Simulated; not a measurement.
Run report: AlNH4OF2, molecular dynamics (part 1 of 3)

- system: AlNH4OF2
- method: RKS r2SCAN-D4/def2-SVP

It belongs to a series of runs on one base structure; here: dynamics from the highest image of the converged band. Figures and captions count atoms from 1; the log counts them from 0 in places.

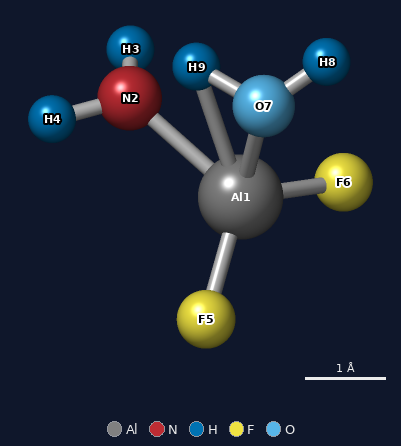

Figure 1. The structure as given in the input (ball-and-stick view, seen at a tilt; atoms are numbered from 1 in the order of the input). Sticks mark near contacts.

Summary:

| quantity | value |
| --- | --- |
| outcome | finished |
| mean temperature over the second half | 190 K |
| trajectory | 200 steps, 100 fs |
| ensemble | nve |
| temperature in the input | 300.0 K |
| time step | 0.5 fs |
| potential energy (last step) | −15624.9110 eV |
| mean-field energy (last step) | −15624.8763 eV |
| largest force (length of the vector) (last step) | 1.596 eV/Å |
| hardware | 4 threads of Arm Neoverse V2, 24 GiB of memory available, shared host |
| wall time | 4.1 min (CPU time 15 min) |
| peak memory | 0.15 GiB |

Notes:

So short a trajectory is not equilibrated.

Input file:
```yaml
crystal:
  periodic: [false, false, false]
  atoms:
    - { symbol: Al, position_ang: [-0.027603, 0.218712, 0.19726] }
    - { symbol: "N", position_ang: [-0.015093, 0.075819, 2.067389] }
    - { symbol: H, position_ang: [-0.759534, -0.440546, 2.535404] }
    - { symbol: H, position_ang: [0.851527, -0.112166, 2.570982] }
    - { symbol: F, position_ang: [1.425425, 0.006165, -0.584323] }
    - { symbol: F, position_ang: [-1.427387, -0.321138, -0.531576] }
    - { symbol: O, position_ang: [-0.287262, 2.03033, 0.680078] }
    - { symbol: H, position_ang: [-1.097878, 2.521413, 0.491036] }
    - { symbol: H, position_ang: [-0.288393, 1.497911, 1.663651] }
basis:
  gaussian: { orbitals: def2-SVP }
hamiltonian:
  xc: r2scan
  dispersion: d4
md:
  timestep: 0.5
  n_steps: 200
  ensemble: nve
  temperature: 300.0
  initial_velocities: maxwell_boltzmann
  seed: 7186
```

Command:
```bash
dft run input.yaml --threads 4 --pin off --max-ram 5120MiB --backend cpu --events-out ev --progress --plain --runs-dir out
```

The program's output:
```
Engine: dft, aarch64-unknown-linux-gnu
Functional definition: r2SCAN
  parameter k0 = 0.174
  parameter k1 = 0.065
  parameter a1 = 4.9479
  exchange = r2scan_x(k0 = k0, k1 = k1, a1 = a1)
  correlation = r2scan_c
1036 factors; their error is unknown
mean field evaluation 1: about -15613.6043 eV, gradient 8.1e1 eV
mean field evaluation 2: about -15597.2906 eV, gradient 1.2e2 eV
mean field evaluation 4: about -15625.0263 eV, gradient 4.8e0 eV
mean field evaluation 8: about -15625.0726 eV, gradient 1.0e-1 eV
mean field evaluation 16: about -15625.0178 eV, gradient 9.8e-5 eV
mean field -15625.01781296 eV, -574.2088136088 hartree, gradient 1.5e-5 eV, S^2 0.000000; 0 other end points of the search recorded, 0 dependent functions left out
the calculation of the forces begins
reference -15625.01782534 eV, -574.2088140638 hartree; 25, 25 occupied and 69, 69 virtual orbitals, 1036 factors
md step     0: t =     0.00 fs  T =   300.0 K  F+E_penalty+E_count = -15625.05286235 eV  E_kin = 0.271446 eV  conserved = -15624.78141635 eV  (27 SCF iters)
these checks for a lower state are left out or cut short: starts, cluster_reference, orbital_swaps, neighbouring_geometries, increment
1036 factors; their error is unknown
mean field -15625.01361934 eV, -574.2086594960 hartree, gradient 2.5e-5 eV, S^2 0.000000; 0 other end points of the search recorded, 0 dependent functions left out
the calculation of the forces begins
reference -15625.01363172 eV, -574.2086599510 hartree; 25, 25 occupied and 69, 69 virtual orbitals, 1036 factors
md step     1: t =     0.50 fs  T =   295.5 K  F+E_penalty+E_count = -15625.04868610 eV  E_kin = 0.267392 eV  conserved = -15624.78129361 eV  (29 SCF iters)
[... from here on the SCF iterations and repeated set-up lines of each step are left out, up to the last step ...]
md step     2: t =     1.00 fs  T =   283.8 K  F+E_penalty+E_count = -15625.03779135 eV  E_kin = 0.256794 eV  conserved = -15624.78099700 eV  (29 SCF iters)
md step     3: t =     1.50 fs  T =   269.7 K  F+E_penalty+E_count = -15625.02472304 eV  E_kin = 0.244046 eV  conserved = -15624.78067717 eV  (29 SCF iters)
md step     4: t =     2.00 fs  T =   258.5 K  F+E_penalty+E_count = -15625.01438959 eV  E_kin = 0.233882 eV  conserved = -15624.78050782 eV  (28 SCF iters)
md step     5: t =     2.50 fs  T =   252.9 K  F+E_penalty+E_count = -15625.00943764 eV  E_kin = 0.228862 eV  conserved = -15624.78057593 eV  (28 SCF iters)
md step     6: t =     3.00 fs  T =   252.1 K  F+E_penalty+E_count = -15625.00893200 eV  E_kin = 0.228106 eV  conserved = -15624.78082626 eV  (28 SCF iters)
md step     7: t =     3.50 fs  T =   252.0 K  F+E_penalty+E_count = -15625.00915984 eV  E_kin = 0.228054 eV  conserved = -15624.78110588 eV  (28 SCF iters)
md step     8: t =     4.00 fs  T =   248.3 K  F+E_penalty+E_count = -15625.00592185 eV  E_kin = 0.224657 eV  conserved = -15624.78126524 eV  (28 SCF iters)
md step     9: t =     4.50 fs  T =   238.3 K  F+E_penalty+E_count = -15624.99682439 eV  E_kin = 0.215591 eV  conserved = -15624.78123357 eV  (28 SCF iters)
md step    10: t =     5.00 fs  T =   222.6 K  F+E_penalty+E_count = -15624.98240365 eV  E_kin = 0.201369 eV  conserved = -15624.78103423 eV  (28 SCF iters)
md step    11: t =     5.50 fs  T =   204.5 K  F+E_penalty+E_count = -15624.96580484 eV  E_kin = 0.185050 eV  conserved = -15624.78075454 eV  (28 SCF iters)
md step    12: t =     6.00 fs  T =   188.9 K  F+E_penalty+E_count = -15624.95143308 eV  E_kin = 0.170928 eV  conserved = -15624.78050487 eV  (28 SCF iters)
md step    13: t =     6.50 fs  T =   180.0 K  F+E_penalty+E_count = -15624.94321302 eV  E_kin = 0.162831 eV  conserved = -15624.78038193 eV  (28 SCF iters)
md step    14: t =     7.00 fs  T =   179.7 K  F+E_penalty+E_count = -15624.94306065 eV  E_kin = 0.162623 eV  conserved = -15624.78043804 eV  (28 SCF iters)
md step    15: t =     7.50 fs  T =   187.2 K  F+E_penalty+E_count = -15624.95006882 eV  E_kin = 0.169409 eV  conserved = -15624.78065987 eV  (28 SCF iters)
md step    16: t =     8.00 fs  T =   198.7 K  F+E_penalty+E_count = -15624.96073891 eV  E_kin = 0.179773 eV  conserved = -15624.78096606 eV  (29 SCF iters)
md step    17: t =     8.50 fs  T =   208.9 K  F+E_penalty+E_count = -15624.97027804 eV  E_kin = 0.189046 eV  conserved = -15624.78123181 eV  (28 SCF iters)
md step    18: t =     9.00 fs  T =   213.5 K  F+E_penalty+E_count = -15624.97455701 eV  E_kin = 0.193219 eV  conserved = -15624.78133844 eV  (28 SCF iters)
md step    19: t =     9.50 fs  T =   210.8 K  F+E_penalty+E_count = -15624.97194286 eV  E_kin = 0.190711 eV  conserved = -15624.78123227 eV  (28 SCF iters)
md step    20: t =    10.00 fs  T =   202.4 K  F+E_penalty+E_count = -15624.96409867 eV  E_kin = 0.183135 eV  conserved = -15624.78096348 eV  (29 SCF iters)
md step    21: t =    10.50 fs  T =   192.9 K  F+E_penalty+E_count = -15624.95518119 eV  E_kin = 0.174509 eV  conserved = -15624.78067187 eV  (29 SCF iters)
md step    22: t =    11.00 fs  T =   187.0 K  F+E_penalty+E_count = -15624.94968780 eV  E_kin = 0.169176 eV  conserved = -15624.78051202 eV  (28 SCF iters)
md step    23: t =    11.50 fs  T =   187.4 K  F+E_penalty+E_count = -15624.95009866 eV  E_kin = 0.169539 eV  conserved = -15624.78056013 eV  (28 SCF iters)
md step    24: t =    12.00 fs  T =   193.3 K  F+E_penalty+E_count = -15624.95570227 eV  E_kin = 0.174930 eV  conserved = -15624.78077234 eV  (29 SCF iters)
md step    25: t =    12.50 fs  T =   201.4 K  F+E_penalty+E_count = -15624.96323564 eV  E_kin = 0.182213 eV  conserved = -15624.78102299 eV  (29 SCF iters)
md step    26: t =    13.00 fs  T =   207.3 K  F+E_penalty+E_count = -15624.96878684 eV  E_kin = 0.187601 eV  conserved = -15624.78118577 eV  (29 SCF iters)
md step    27: t =    13.50 fs  T =   208.4 K  F+E_penalty+E_count = -15624.96975298 eV  E_kin = 0.188557 eV  conserved = -15624.78119579 eV  (29 SCF iters)
md step    28: t =    14.00 fs  T =   204.3 K  F+E_penalty+E_count = -15624.96589016 eV  E_kin = 0.184826 eV  conserved = -15624.78106372 eV  (29 SCF iters)
md step    29: t =    14.50 fs  T =   197.1 K  F+E_penalty+E_count = -15624.95919599 eV  E_kin = 0.178343 eV  conserved = -15624.78085338 eV  (29 SCF iters)
md step    30: t =    15.00 fs  T =   190.4 K  F+E_penalty+E_count = -15624.95292910 eV  E_kin = 0.172279 eV  conserved = -15624.78065020 eV  (29 SCF iters)
md step    31: t =    15.50 fs  T =   187.6 K  F+E_penalty+E_count = -15624.95026188 eV  E_kin = 0.169730 eV  conserved = -15624.78053238 eV  (29 SCF iters)
md step    32: t =    16.00 fs  T =   190.6 K  F+E_penalty+E_count = -15624.95303853 eV  E_kin = 0.172491 eV  conserved = -15624.78054707 eV  (29 SCF iters)
md step    33: t =    16.50 fs  T =   199.3 K  F+E_penalty+E_count = -15624.96103584 eV  E_kin = 0.180345 eV  conserved = -15624.78069114 eV  (28 SCF iters)
md step    34: t =    17.00 fs  T =   211.2 K  F+E_penalty+E_count = -15624.97202546 eV  E_kin = 0.191120 eV  conserved = -15624.78090576 eV  (29 SCF iters)
md step    35: t =    17.50 fs  T =   222.8 K  F+E_penalty+E_count = -15624.98270676 eV  E_kin = 0.201613 eV  conserved = -15624.78109418 eV  (29 SCF iters)
md step    36: t =    18.00 fs  T =   231.0 K  F+E_penalty+E_count = -15624.99020406 eV  E_kin = 0.209038 eV  conserved = -15624.78116647 eV  (29 SCF iters)
md step    37: t =    18.50 fs  T =   234.7 K  F+E_penalty+E_count = -15624.99343779 eV  E_kin = 0.212347 eV  conserved = -15624.78109076 eV  (29 SCF iters)
md step    38: t =    19.00 fs  T =   235.0 K  F+E_penalty+E_count = -15624.99359435 eV  E_kin = 0.212676 eV  conserved = -15624.78091792 eV  (29 SCF iters)
md step    39: t =    19.50 fs  T =   234.9 K  F+E_penalty+E_count = -15624.99333654 eV  E_kin = 0.212580 eV  conserved = -15624.78075611 eV  (28 SCF iters)
md step    40: t =    20.00 fs  T =   237.0 K  F+E_penalty+E_count = -15624.99516465 eV  E_kin = 0.214461 eV  conserved = -15624.78070363 eV  (29 SCF iters)
md step    41: t =    20.50 fs  T =   242.2 K  F+E_penalty+E_count = -15624.99991675 eV  E_kin = 0.219124 eV  conserved = -15624.78079234 eV  (28 SCF iters)
md step    42: t =    21.00 fs  T =   249.0 K  F+E_penalty+E_count = -15625.00626772 eV  E_kin = 0.225291 eV  conserved = -15624.78097638 eV  (28 SCF iters)
md step    43: t =    21.50 fs  T =   254.5 K  F+E_penalty+E_count = -15625.01141287 eV  E_kin = 0.230248 eV  conserved = -15624.78116497 eV  (29 SCF iters)
md step    44: t =    22.00 fs  T =   255.5 K  F+E_penalty+E_count = -15625.01245543 eV  E_kin = 0.231184 eV  conserved = -15624.78127138 eV  (29 SCF iters)
md step    45: t =    22.50 fs  T =   250.3 K  F+E_penalty+E_count = -15625.00775338 eV  E_kin = 0.226503 eV  conserved = -15624.78125073 eV  (29 SCF iters)
md step    46: t =    23.00 fs  T =   239.3 K  F+E_penalty+E_count = -15624.99763328 eV  E_kin = 0.216521 eV  conserved = -15624.78111273 eV  (29 SCF iters)
md step    47: t =    23.50 fs  T =   224.7 K  F+E_penalty+E_count = -15624.98425508 eV  E_kin = 0.203344 eV  conserved = -15624.78091127 eV  (29 SCF iters)
md step    48: t =    24.00 fs  T =   210.0 K  F+E_penalty+E_count = -15624.97077528 eV  E_kin = 0.190054 eV  conserved = -15624.78072133 eV  (29 SCF iters)
md step    49: t =    24.50 fs  T =   198.4 K  F+E_penalty+E_count = -15624.96016403 eV  E_kin = 0.179550 eV  conserved = -15624.78061425 eV  (29 SCF iters)
md step    50: t =    25.00 fs  T =   191.7 K  F+E_penalty+E_count = -15624.95408877 eV  E_kin = 0.173457 eV  conserved = -15624.78063167 eV  (29 SCF iters)
md step    51: t =    25.50 fs  T =   189.6 K  F+E_penalty+E_count = -15624.95227641 eV  E_kin = 0.171512 eV  conserved = -15624.78076447 eV  (29 SCF iters)
md step    52: t =    26.00 fs  T =   189.8 K  F+E_penalty+E_count = -15624.95267701 eV  E_kin = 0.171729 eV  conserved = -15624.78094791 eV  (29 SCF iters)
md step    53: t =    26.50 fs  T =   189.4 K  F+E_penalty+E_count = -15624.95248664 eV  E_kin = 0.171402 eV  conserved = -15624.78108453 eV  (29 SCF iters)
md step    54: t =    27.00 fs  T =   186.3 K  F+E_penalty+E_count = -15624.94964458 eV  E_kin = 0.168549 eV  conserved = -15624.78109574 eV  (29 SCF iters)
md step    55: t =    27.50 fs  T =   180.2 K  F+E_penalty+E_count = -15624.94402261 eV  E_kin = 0.163051 eV  conserved = -15624.78097164 eV  (29 SCF iters)
md step    56: t =    28.00 fs  T =   173.3 K  F+E_penalty+E_count = -15624.93756108 eV  E_kin = 0.156779 eV  conserved = -15624.78078163 eV  (29 SCF iters)
md step    57: t =    28.50 fs  T =   168.6 K  F+E_penalty+E_count = -15624.93320759 eV  E_kin = 0.152576 eV  conserved = -15624.78063144 eV  (29 SCF iters)
md step    58: t =    29.00 fs  T =   168.8 K  F+E_penalty+E_count = -15624.93330423 eV  E_kin = 0.152706 eV  conserved = -15624.78059840 eV  (29 SCF iters)
md step    59: t =    29.50 fs  T =   174.3 K  F+E_penalty+E_count = -15624.93838404 eV  E_kin = 0.157688 eV  conserved = -15624.78069591 eV  (27 SCF iters)
md step    60: t =    30.00 fs  T =   183.5 K  F+E_penalty+E_count = -15624.94693997 eV  E_kin = 0.166061 eV  conserved = -15624.78087866 eV  (29 SCF iters)
md step    61: t =    30.50 fs  T =   193.5 K  F+E_penalty+E_count = -15624.95611220 eV  E_kin = 0.175042 eV  conserved = -15624.78107050 eV  (28 SCF iters)
md step    62: t =    31.00 fs  T =   200.8 K  F+E_penalty+E_count = -15624.96287808 eV  E_kin = 0.181682 eV  conserved = -15624.78119563 eV  (28 SCF iters)
md step    63: t =    31.50 fs  T =   203.4 K  F+E_penalty+E_count = -15624.96524068 eV  E_kin = 0.184032 eV  conserved = -15624.78120844 eV  (28 SCF iters)
md step    64: t =    32.00 fs  T =   201.0 K  F+E_penalty+E_count = -15624.96294964 eV  E_kin = 0.181839 eV  conserved = -15624.78111018 eV  (29 SCF iters)
md step    65: t =    32.50 fs  T =   195.1 K  F+E_penalty+E_count = -15624.95748618 eV  E_kin = 0.176539 eV  conserved = -15624.78094671 eV  (29 SCF iters)
md step    66: t =    33.00 fs  T =   188.5 K  F+E_penalty+E_count = -15624.95135174 eV  E_kin = 0.170564 eV  conserved = -15624.78078824 eV  (29 SCF iters)
md step    67: t =    33.50 fs  T =   183.8 K  F+E_penalty+E_count = -15624.94697204 eV  E_kin = 0.166270 eV  conserved = -15624.78070159 eV  (29 SCF iters)
md step    68: t =    34.00 fs  T =   182.3 K  F+E_penalty+E_count = -15624.94565511 eV  E_kin = 0.164932 eV  conserved = -15624.78072329 eV  (29 SCF iters)
md step    69: t =    34.50 fs  T =   183.7 K  F+E_penalty+E_count = -15624.94703473 eV  E_kin = 0.166195 eV  conserved = -15624.78083962 eV  (29 SCF iters)
md step    70: t =    35.00 fs  T =   186.0 K  F+E_penalty+E_count = -15624.94929463 eV  E_kin = 0.168307 eV  conserved = -15624.78098792 eV  (28 SCF iters)
md step    71: t =    35.50 fs  T =   186.8 K  F+E_penalty+E_count = -15624.95014192 eV  E_kin = 0.169056 eV  conserved = -15624.78108567 eV  (28 SCF iters)
md step    72: t =    36.00 fs  T =   184.5 K  F+E_penalty+E_count = -15624.94806082 eV  E_kin = 0.166980 eV  conserved = -15624.78108076 eV  (29 SCF iters)
md step    73: t =    36.50 fs  T =   179.2 K  F+E_penalty+E_count = -15624.94310293 eV  E_kin = 0.162118 eV  conserved = -15624.78098443 eV  (29 SCF iters)
md step    74: t =    37.00 fs  T =   172.3 K  F+E_penalty+E_count = -15624.93673121 eV  E_kin = 0.155875 eV  conserved = -15624.78085649 eV  (29 SCF iters)
md step    75: t =    37.50 fs  T =   166.0 K  F+E_penalty+E_count = -15624.93093353 eV  E_kin = 0.150178 eV  conserved = -15624.78075563 eV  (29 SCF iters)
md step    76: t =    38.00 fs  T =   162.0 K  F+E_penalty+E_count = -15624.92731806 eV  E_kin = 0.146611 eV  conserved = -15624.78070747 eV  (29 SCF iters)
md step    77: t =    38.50 fs  T =   161.3 K  F+E_penalty+E_count = -15624.92666902 eV  E_kin = 0.145954 eV  conserved = -15624.78071512 eV  (29 SCF iters)
md step    78: t =    39.00 fs  T =   163.7 K  F+E_penalty+E_count = -15624.92885964 eV  E_kin = 0.148082 eV  conserved = -15624.78077775 eV  (27 SCF iters)
md step    79: t =    39.50 fs  T =   168.0 K  F+E_penalty+E_count = -15624.93288360 eV  E_kin = 0.152000 eV  conserved = -15624.78088389 eV  (28 SCF iters)
md step    80: t =    40.00 fs  T =   172.5 K  F+E_penalty+E_count = -15624.93707608 eV  E_kin = 0.156079 eV  conserved = -15624.78099754 eV  (28 SCF iters)
md step    81: t =    40.50 fs  T =   175.3 K  F+E_penalty+E_count = -15624.93968556 eV  E_kin = 0.158617 eV  conserved = -15624.78106883 eV  (29 SCF iters)
md step    82: t =    41.00 fs  T =   175.2 K  F+E_penalty+E_count = -15624.93962820 eV  E_kin = 0.158563 eV  conserved = -15624.78106495 eV  (29 SCF iters)
md step    83: t =    41.50 fs  T =   172.4 K  F+E_penalty+E_count = -15624.93697821 eV  E_kin = 0.155987 eV  conserved = -15624.78099161 eV  (29 SCF iters)
md step    84: t =    42.00 fs  T =   168.0 K  F+E_penalty+E_count = -15624.93287778 eV  E_kin = 0.151989 eV  conserved = -15624.78088914 eV  (29 SCF iters)
md step    85: t =    42.50 fs  T =   163.7 K  F+E_penalty+E_count = -15624.92892189 eV  E_kin = 0.148113 eV  conserved = -15624.78080913 eV  (28 SCF iters)
md step    86: t =    43.00 fs  T =   160.9 K  F+E_penalty+E_count = -15624.92636826 eV  E_kin = 0.145581 eV  conserved = -15624.78078693 eV  (29 SCF iters)
```
